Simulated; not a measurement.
# Molecular dynamics, with input and output: C2H7SSb (part 2 of 5)

Continued. System: C2H7SSb. Method: UKS PBE/def2-SVP. It belongs to a series of runs on one base structure; here: dynamics from the start.

Geometry of the input (Å):
```
C  -1.0639  1.2806  -0.4016
Sb 0.4251  -0.2021  -1.0345
C  1.4557  -0.1953  0.9035
S  -1.0026  -2.1729  -0.5253
H  -0.5702  2.2685  -0.3055
H  -1.5018  0.9886  0.5719
H  -1.8641  1.3431  -1.1633
H  0.7225  -0.3094  1.7246
H  2.1791  -1.0321  0.9351
H  1.9989  0.7641  1.0200
H  -0.7132  -2.7903  -1.7044
```

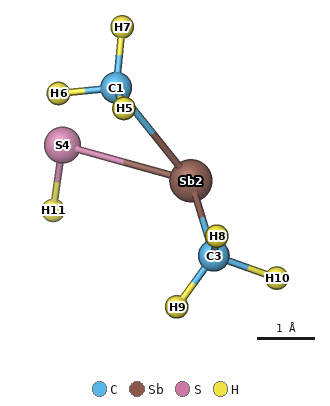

**Figure 1.** The geometry at step 131 of the log (ball-and-stick view, seen at a tilt; atoms are numbered from 1 in the order of the input).

The program's output, continued:
```
md step   103: t =    51.50 fs  T =  1080.6 K  F+E_penalty+E_count = -19546.48285326 eV  E_kin = 1.257091 eV  conserved = -19545.22576254 eV  (35 SCF iters)
md step   104: t =    52.00 fs  T =  1042.1 K  F+E_penalty+E_count = -19546.43842229 eV  E_kin = 1.212293 eV  conserved = -19545.22612976 eV  (48 SCF iters)
md step   105: t =    52.50 fs  T =  1003.5 K  F+E_penalty+E_count = -19546.39375355 eV  E_kin = 1.167411 eV  conserved = -19545.22634269 eV  (35 SCF iters)
md step   106: t =    53.00 fs  T =   964.3 K  F+E_penalty+E_count = -19546.34766571 eV  E_kin = 1.121751 eV  conserved = -19545.22591510 eV  (35 SCF iters)
md step   107: t =    53.50 fs  T =   930.9 K  F+E_penalty+E_count = -19546.30804142 eV  E_kin = 1.082970 eV  conserved = -19545.22507159 eV  (35 SCF iters)
md step   108: t =    54.00 fs  T =   914.2 K  F+E_penalty+E_count = -19546.28821120 eV  E_kin = 1.063567 eV  conserved = -19545.22464390 eV  (35 SCF iters)
md step   109: t =    54.50 fs  T =   920.0 K  F+E_penalty+E_count = -19546.29533972 eV  E_kin = 1.070252 eV  conserved = -19545.22508731 eV  (35 SCF iters)
md step   110: t =    55.00 fs  T =   944.1 K  F+E_penalty+E_count = -19546.32420386 eV  E_kin = 1.098316 eV  conserved = -19545.22588740 eV  (34 SCF iters)
md step   111: t =    55.50 fs  T =   977.8 K  F+E_penalty+E_count = -19546.36393361 eV  E_kin = 1.137537 eV  conserved = -19545.22639696 eV  (35 SCF iters)
md step   112: t =    56.00 fs  T =  1014.1 K  F+E_penalty+E_count = -19546.40657821 eV  E_kin = 1.179712 eV  conserved = -19545.22686667 eV  (34 SCF iters)
md step   113: t =    56.50 fs  T =  1045.5 K  F+E_penalty+E_count = -19546.44417633 eV  E_kin = 1.216243 eV  conserved = -19545.22793310 eV  (36 SCF iters)
md step   114: t =    57.00 fs  T =  1058.9 K  F+E_penalty+E_count = -19546.46117219 eV  E_kin = 1.231900 eV  conserved = -19545.22927198 eV  (35 SCF iters)
md step   115: t =    57.50 fs  T =  1040.3 K  F+E_penalty+E_count = -19546.43972812 eV  E_kin = 1.210192 eV  conserved = -19545.22953619 eV  (36 SCF iters)
md step   116: t =    58.00 fs  T =   988.9 K  F+E_penalty+E_count = -19546.37830155 eV  E_kin = 1.150420 eV  conserved = -19545.22788120 eV  (35 SCF iters)
md step   117: t =    58.50 fs  T =   925.9 K  F+E_penalty+E_count = -19546.30244420 eV  E_kin = 1.077165 eV  conserved = -19545.22527928 eV  (36 SCF iters)
md step   118: t =    59.00 fs  T =   882.2 K  F+E_penalty+E_count = -19546.25011862 eV  E_kin = 1.026241 eV  conserved = -19545.22387800 eV  (35 SCF iters)
md step   119: t =    59.50 fs  T =   873.8 K  F+E_penalty+E_count = -19546.24131715 eV  E_kin = 1.016583 eV  conserved = -19545.22473378 eV  (35 SCF iters)
md step   120: t =    60.00 fs  T =   891.0 K  F+E_penalty+E_count = -19546.26320611 eV  E_kin = 1.036494 eV  conserved = -19545.22671201 eV  (35 SCF iters)
md step   121: t =    60.50 fs  T =   909.3 K  F+E_penalty+E_count = -19546.28574762 eV  E_kin = 1.057773 eV  conserved = -19545.22797428 eV  (35 SCF iters)
md step   122: t =    61.00 fs  T =   911.5 K  F+E_penalty+E_count = -19546.28817241 eV  E_kin = 1.060421 eV  conserved = -19545.22775173 eV  (35 SCF iters)
md step   123: t =    61.50 fs  T =   898.0 K  F+E_penalty+E_count = -19546.27126874 eV  E_kin = 1.044737 eV  conserved = -19545.22653150 eV  (35 SCF iters)
md step   124: t =    62.00 fs  T =   881.9 K  F+E_penalty+E_count = -19546.25127091 eV  E_kin = 1.025973 eV  conserved = -19545.22529825 eV  (35 SCF iters)
md step   125: t =    62.50 fs  T =   877.5 K  F+E_penalty+E_count = -19546.24563228 eV  E_kin = 1.020830 eV  conserved = -19545.22480234 eV  (36 SCF iters)
md step   126: t =    63.00 fs  T =   891.1 K  F+E_penalty+E_count = -19546.26177108 eV  E_kin = 1.036615 eV  conserved = -19545.22515619 eV  (35 SCF iters)
md step   127: t =    63.50 fs  T =   919.0 K  F+E_penalty+E_count = -19546.29505057 eV  E_kin = 1.069163 eV  conserved = -19545.22588742 eV  (36 SCF iters)
md step   128: t =    64.00 fs  T =   953.1 K  F+E_penalty+E_count = -19546.33524403 eV  E_kin = 1.108798 eV  conserved = -19545.22644576 eV  (36 SCF iters)
md step   129: t =    64.50 fs  T =   986.5 K  F+E_penalty+E_count = -19546.37429502 eV  E_kin = 1.147580 eV  conserved = -19545.22671462 eV  (35 SCF iters)
md step   130: t =    65.00 fs  T =  1015.4 K  F+E_penalty+E_count = -19546.40823454 eV  E_kin = 1.181271 eV  conserved = -19545.22696354 eV  (35 SCF iters)
md step   131: t =    65.50 fs  T =  1037.3 K  F+E_penalty+E_count = -19546.43394420 eV  E_kin = 1.206680 eV  conserved = -19545.22726372 eV  (35 SCF iters)
md step   132: t =    66.00 fs  T =  1049.9 K  F+E_penalty+E_count = -19546.44856380 eV  E_kin = 1.221380 eV  conserved = -19545.22718396 eV  (66 SCF iters)
md step   133: t =    66.50 fs  T =  1056.3 K  F+E_penalty+E_count = -19546.45525039 eV  E_kin = 1.228860 eV  conserved = -19545.22639067 eV  (35 SCF iters)
md step   134: t =    67.00 fs  T =  1067.1 K  F+E_penalty+E_count = -19546.46692578 eV  E_kin = 1.241446 eV  conserved = -19545.22547995 eV  (34 SCF iters)
md step   135: t =    67.50 fs  T =  1093.1 K  F+E_penalty+E_count = -19546.49724816 eV  E_kin = 1.271602 eV  conserved = -19545.22564634 eV  (35 SCF iters)
md step   136: t =    68.00 fs  T =  1132.0 K  F+E_penalty+E_count = -19546.54411817 eV  E_kin = 1.316930 eV  conserved = -19545.22718807 eV  (35 SCF iters)
md step   137: t =    68.50 fs  T =  1166.7 K  F+E_penalty+E_count = -19546.58605768 eV  E_kin = 1.357236 eV  conserved = -19545.22882138 eV  (35 SCF iters)
md step   138: t =    69.00 fs  T =  1179.0 K  F+E_penalty+E_count = -19546.60043391 eV  E_kin = 1.371525 eV  conserved = -19545.22890891 eV  (36 SCF iters)
md step   139: t =    69.50 fs  T =  1168.5 K  F+E_penalty+E_count = -19546.58648725 eV  E_kin = 1.359309 eV  conserved = -19545.22717825 eV  (36 SCF iters)
md step   140: t =    70.00 fs  T =  1155.1 K  F+E_penalty+E_count = -19546.56891023 eV  E_kin = 1.343778 eV  conserved = -19545.22513194 eV  (36 SCF iters)
md step   141: t =    70.50 fs  T =  1161.9 K  F+E_penalty+E_count = -19546.57633711 eV  E_kin = 1.351704 eV  conserved = -19545.22463295 eV  (36 SCF iters)
md step   142: t =    71.00 fs  T =  1194.1 K  F+E_penalty+E_count = -19546.61508319 eV  E_kin = 1.389130 eV  conserved = -19545.22595367 eV  (35 SCF iters)
md step   143: t =    71.50 fs  T =  1235.7 K  F+E_penalty+E_count = -19546.66512326 eV  E_kin = 1.437501 eV  conserved = -19545.22762249 eV  (36 SCF iters)
md step   144: t =    72.00 fs  T =  1265.8 K  F+E_penalty+E_count = -19546.70065198 eV  E_kin = 1.472514 eV  conserved = -19545.22813816 eV  (36 SCF iters)
md step   145: t =    72.50 fs  T =  1276.2 K  F+E_penalty+E_count = -19546.71194478 eV  E_kin = 1.484672 eV  conserved = -19545.22727283 eV  (36 SCF iters)
md step   146: t =    73.00 fs  T =  1275.3 K  F+E_penalty+E_count = -19546.70952589 eV  E_kin = 1.483611 eV  conserved = -19545.22591466 eV  (36 SCF iters)
md step   147: t =    73.50 fs  T =  1278.0 K  F+E_penalty+E_count = -19546.71186714 eV  E_kin = 1.486728 eV  conserved = -19545.22513911 eV  (35 SCF iters)
md step   148: t =    74.00 fs  T =  1293.3 K  F+E_penalty+E_count = -19546.72986286 eV  E_kin = 1.504502 eV  conserved = -19545.22536132 eV  (36 SCF iters)
md step   149: t =    74.50 fs  T =  1318.9 K  F+E_penalty+E_count = -19546.76052290 eV  E_kin = 1.534380 eV  conserved = -19545.22614311 eV  (35 SCF iters)
these checks for a lower state are left out or cut short: starts, cluster_reference, orbital_swaps, neighbouring_geometries, increment
1243 factors; their error is unknown
mean field -19546.79286858 eV, -718.3313886282 hartree, gradient 1.4e-5 eV, S^2 0.000000; 0 other end points of the search recorded, 0 dependent functions left out
the calculation of the forces begins
reference -19546.79290537 eV, -718.3313899801 hartree; 29, 29 occupied and 78, 78 virtual orbitals, 1243 factors
1243 factors; their error is unknown
mean field evaluation 1216: about -19546.8367 eV, gradient 2.6e-1 eV
mean field -19546.79286858 eV, -718.3313886282 hartree, gradient 1.4e-5 eV, S^2 0.000000; 3 other end points of the search recorded, 0 dependent functions left out
the calculation of the forces begins
reference -19546.79290537 eV, -718.3313899801 hartree; 29, 29 occupied and 78, 78 virtual orbitals, 1243 factors
md step   150: t =    75.00 fs  T =  1346.2 K  F+E_penalty+E_count = -19546.79286858 eV  E_kin = 1.566140 eV  conserved = -19545.22672896 eV  (54 SCF iters)
```

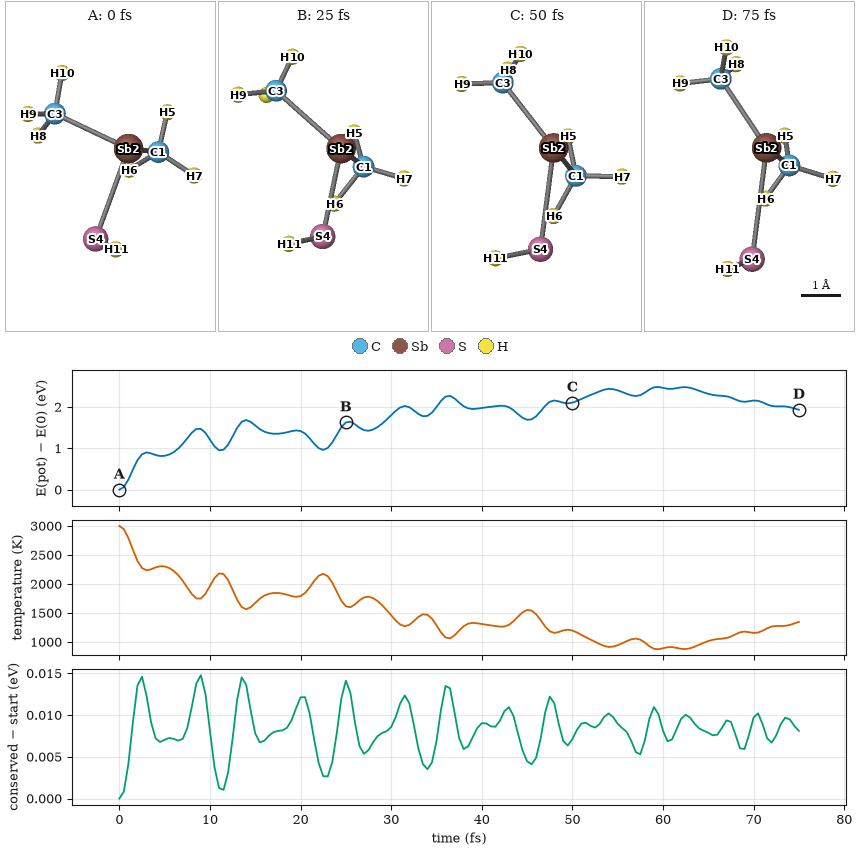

**Figure 2.** Frames of the molecular dynamics (ball-and-stick, seen at a tilt) above the curves, on which the letters mark them. The trajectory kept here has 151 frames over 75 fs. The temperature starts at 3000 K, ranges from 874 to 3000 K and averages 1143 K over the second half. The potential energy ends 1.932 eV above its first value. The conserved quantity stays within 0.015 eV. After an unweighted best fit of the last frame on the first, the root-mean-square displacement is 0.96 Å, and H8 has moved furthest (1.61 Å).

```
Total energy: -19546.79290537 eV, -718.3313899801 hartree
Atom 0 at    -1.259541     0.947036    -0.117443 Å, force    -0.492456     2.061431    -2.618890 eV/Å
Atom 1 at     0.533173    -0.231075    -0.916818 Å, force    -1.606873     0.118876    -1.088822 eV/Å
Atom 2 at     1.968175     0.561026     0.542681 Å, force     2.416946    -0.582708    -1.220857 eV/Å
Atom 3 at    -1.555767    -2.251612    -0.943852 Å, force     0.498283     1.634738     0.623589 eV/Å
Atom 4 at    -1.102674     1.808111     0.552993 Å, force     0.543228    -0.335746     0.541505 eV/Å
Atom 5 at    -1.727721     0.088142     0.289384 Å, force    -1.127444    -0.914415     1.179863 eV/Å
Atom 6 at    -2.028876     1.454028    -0.892288 Å, force     1.680677    -1.411684     0.884618 eV/Å
Atom 7 at     1.583965     1.514865     0.849038 Å, force    -0.359374     1.298345     0.054249 eV/Å
Atom 8 at     2.107381     0.026758     1.474517 Å, force     0.283696    -0.716027     0.647898 eV/Å
Atom 9 at     3.057035     0.678445    -0.015320 Å, force    -2.515474    -0.307418     1.197862 eV/Å
Atom 10 at    -0.874787    -3.364524    -1.170983 Å, force     0.678791    -0.845392    -0.201016 eV/Å
Dipole moment:     0.523873     0.326329     0.152891 e Å
```

Trajectory as extended XYZ (Å, eV, eV/Å), 68 of the 151 frames kept, from step=0 to step=150:
```
11
Properties=species:S:1:pos:R:3:forces:R:3 step=0 time_fs=0.0 energy=-19548.72486 temperature=3000.0
C    -1.0639    1.2806   -0.4016    0.0027   0.0000  -0.0004
Sb    0.4251   -0.2021   -1.0345   -0.0012  -0.0006   0.0039
C     1.4557   -0.1953    0.9035   -0.0007   0.0011  -0.0023
S    -1.0026   -2.1729   -0.5253    0.0005  -0.0003   0.0006
H    -0.5702    2.2685   -0.3055   -0.0011   0.0005  -0.0010
H    -1.5018    0.9886    0.5719    0.0000  -0.0006   0.0001
H    -1.8641    1.3431   -1.1633   -0.0006   0.0009   0.0001
H     0.7225   -0.3094    1.7246    0.0005   0.0002  -0.0010
H     2.1791   -1.0321    0.9351    0.0005   0.0008   0.0009
H     1.9989    0.7641    1.0200   -0.0002  -0.0016   0.0006
H    -0.7132   -2.7903   -1.7044   -0.0004  -0.0003  -0.0016
11
Properties=species:S:1:pos:R:3:forces:R:3 step=2 time_fs=1.0 energy=-19548.47798 temperature=2791.4
C    -1.0664    1.2399   -0.4024   -0.0447   1.0360   2.0320
Sb    0.4252   -0.2046   -1.0336    0.0735  -0.0631   0.1683
C     1.4698   -0.1682    0.9061   -1.8464  -3.1337   0.5082
S    -1.0090   -2.1575   -0.5327    0.0989  -0.3574  -0.4424
H    -0.5694    2.2620   -0.2769   -0.2586  -0.8559  -0.1174
H    -1.5455    0.9968    0.6427    0.6538   0.1727  -1.6930
H    -1.8336    1.3745   -1.1693   -0.4504  -0.1393  -0.2475
H     0.7600   -0.2891    1.7925    0.5122   0.2016  -0.8861
H     2.1715   -1.0405    0.9297   -0.1461   0.3839  -0.0285
H     1.9863    0.7247    0.9696    1.5401   2.5322   0.2669
H    -0.6691   -2.8121   -1.7040   -0.1323   0.2229   0.4396
11
Properties=species:S:1:pos:R:3:forces:R:3 step=4 time_fs=2.0 energy=-19548.01010 temperature=2397.2
C    -1.0690    1.2000   -0.4016   -0.2413   2.0011   3.0828
Sb    0.4254   -0.2072   -1.0327    0.1747  -0.1234   0.3008
C     1.4825   -0.1436    0.9092   -3.2262  -5.5541   1.0203
S    -1.0154   -2.1423   -0.5403    0.1961  -0.6873  -0.7768
H    -0.5709    2.2475   -0.2494   -0.3505  -1.3800  -0.2065
H    -1.5831    1.0066    0.6978    1.0120   0.0837  -2.6222
H    -1.8073    1.4045   -1.1776   -0.6431  -0.2656  -0.2897
H     0.8022   -0.2670    1.8521    0.7596   0.3748  -1.5054
H     2.1626   -1.0453    0.9241   -0.2021   0.6768  -0.0448
H     1.9883    0.7093    0.9215    2.7884   4.4635   0.2690
H    -0.6263   -2.8317   -1.6995   -0.2678   0.4105   0.7725
11
Properties=species:S:1:pos:R:3:forces:R:3 step=7 time_fs=3.5 energy=-19547.84644 temperature=2252.8
C    -1.0733    1.1433   -0.3958   -0.9276   3.1369   3.1798
Sb    0.4256   -0.2110   -1.0313    0.3573  -0.1939   0.4512
C     1.4969   -0.1146    0.9154   -2.1524  -3.8338   1.2678
S    -1.0248   -2.1198   -0.5520    0.2776  -1.0645  -1.0040
H    -0.5792    2.2007   -0.2119   -0.2236  -1.5371  -0.2654
H    -1.6211    1.0221    0.7327    1.1623  -0.2470  -3.0337
H    -1.7788    1.4442   -1.1944   -0.4378  -0.5626   0.0890
H     0.8789   -0.2267    1.9139    0.6611   0.5237  -1.8078
H     2.1459   -1.0402    0.9149   -0.0363   0.7651  -0.0522
H     2.0391    0.7618    0.8538    1.7381   2.4576   0.1782
H    -0.5673   -2.8536   -1.6785   -0.4186   0.5555   0.9971
11
Properties=species:S:1:pos:R:3:forces:R:3 step=9 time_fs=4.5 energy=-19547.91031 temperature=2305.6
C    -1.0770    1.1086   -0.3887   -1.4366   3.6008   2.6062
Sb    0.4258   -0.2136   -1.0303    0.4886  -0.2098   0.5353
C     1.5042   -0.0995    0.9207   -0.4908  -1.1644   0.7311
S    -1.0310   -2.1053   -0.5603    0.2639  -1.2149  -0.9722
H    -0.5875    2.1513   -0.1900    0.0067  -1.2514  -0.2503
H    -1.6327    1.0299    0.7201    1.0537  -0.5163  -2.8211
H    -1.7654    1.4643   -1.2051   -0.1786  -0.8130   0.4452
H     0.9382   -0.1938    1.9339    0.3494   0.5463  -1.5779
H     2.1341   -1.0277    0.9081    0.2149   0.5886  -0.0546
H     2.0958    0.8300    0.8109    0.1852  -0.1061   0.3932
H    -0.5327   -2.8616   -1.6528   -0.4564   0.5401   0.9652
11
Properties=species:S:1:pos:R:3:forces:R:3 step=11 time_fs=5.5 energy=-19547.87399 temperature=2274.8
C    -1.0819    1.0767   -0.3796   -1.7382   3.7200   1.5935
Sb    0.4260   -0.2163   -1.0293    0.6125  -0.1931   0.6141
C     1.5110   -0.0854    0.9267    0.7660   0.7490  -0.1942
S    -1.0372   -2.0911   -0.5688    0.1831  -1.2725  -0.8075
H    -0.5958    2.0902   -0.1705    0.3501  -0.6586  -0.1839
H    -1.6344    1.0327    0.6809    0.7070  -0.8016  -2.1327
H    -1.7537    1.4767   -1.2116    0.0224  -1.0238   0.7121
H     1.0007   -0.1557    1.9390   -0.1057   0.5257  -0.9885
H     2.1244   -1.0097    0.9008    0.5118   0.2948  -0.0584
H     2.1546    0.8978    0.7719   -0.8815  -1.7660   0.6430
H    -0.5024   -2.8646   -1.6180   -0.4276   0.4260   0.8025
11
Properties=species:S:1:pos:R:3:forces:R:3 step=13 time_fs=6.5 energy=-19547.73030 temperature=2151.0
C    -1.0881    1.0478   -0.3692   -1.5892   3.4613  -0.0322
Sb    0.4263   -0.2189   -1.0282    0.7146  -0.1504   0.6881
C     1.5184   -0.0707    0.9324    1.6016   1.8130  -1.3352
S    -1.0432   -2.0772   -0.5775    0.0289  -1.2333  -0.5326
H    -0.6006    2.0228   -0.1527    0.7864   0.1836  -0.0591
H    -1.6295    1.0279    0.6216   -0.0380  -1.0786  -0.7302
H    -1.7419    1.4794   -1.2114    0.1115  -1.1325   0.8143
H     1.0621   -0.1126    1.9348   -0.6300   0.4839  -0.0951
H     2.1196   -0.9889    0.8930    0.7694  -0.0138  -0.0560
H     2.2053    0.9493    0.7389   -1.4312  -2.5449   0.8071
H    -0.4762   -2.8636   -1.5756   -0.3239   0.2119   0.5309
11
Properties=species:S:1:pos:R:3:forces:R:3 step=16 time_fs=8.0 energy=-19547.34690 temperature=1825.0
C    -1.0996    1.0096   -0.3543   -0.1291   2.7615  -3.4718
Sb    0.4268   -0.2229   -1.0265    0.8313  -0.0748   0.7747
C     1.5321   -0.0458    0.9388    2.3270   2.2615  -2.8156
S    -1.0524   -2.0572   -0.5910   -0.3184  -1.0330  -0.0173
H    -0.5925    1.9278   -0.1266    1.3388   1.3647   0.1941
H    -1.6270    1.0007    0.5269   -2.0115  -1.3877   2.6796
H    -1.7224    1.4632   -1.1968    0.0143  -1.0288   0.5948
H     1.1416   -0.0394    1.9297   -1.2131   0.4184   1.1608
H     2.1265   -0.9584    0.8803    0.8976  -0.2544   0.0002
H     2.2552    0.9805    0.7041   -1.6888  -2.7762   0.8787
H    -0.4422   -2.8592   -1.5035   -0.0482  -0.2513   0.0218
11
Properties=species:S:1:pos:R:3:forces:R:3 step=18 time_fs=9.0 energy=-19547.25350 temperature=1747.9
C    -1.1076    0.9869   -0.3473    0.9829   2.5914  -4.5420
Sb    0.4273   -0.2255   -1.0253    0.9216  -0.0474   0.7921
C     1.5434   -0.0270    0.9404    2.3936   1.9566  -2.9927
S    -1.0585   -2.0442   -0.5999   -0.5636  -0.8918   0.2761
H    -0.5719    1.8790   -0.1072    1.2949   1.5511   0.3128
H    -1.6464    0.9663    0.4905   -2.8983  -1.4841   4.0695
H    -1.7091    1.4400   -1.1798   -0.2090  -0.7577   0.1774
H     1.1810    0.0145    1.9382   -1.2400   0.3406   1.2635
H     2.1416   -0.9408    0.8718    0.7600  -0.1875   0.0941
H     2.2686    0.9683    0.6912   -1.5934  -2.5079   0.8137
H    -0.4205   -2.8586   -1.4544    0.1513  -0.5632  -0.2646
```

The PBE/def2-SVP dynamics run behind this (11 atoms in its input) needed 14 min (wall time) on 2 threads of Arm Neoverse N1, with a peak memory of 0.2 GiB. Command: `dft run input.yaml --threads 2 --pin off --max-ram 3072MiB --backend cpu --events-out ev --progress --plain --runs-dir out`. The host was shared with other jobs. The program was a development build.
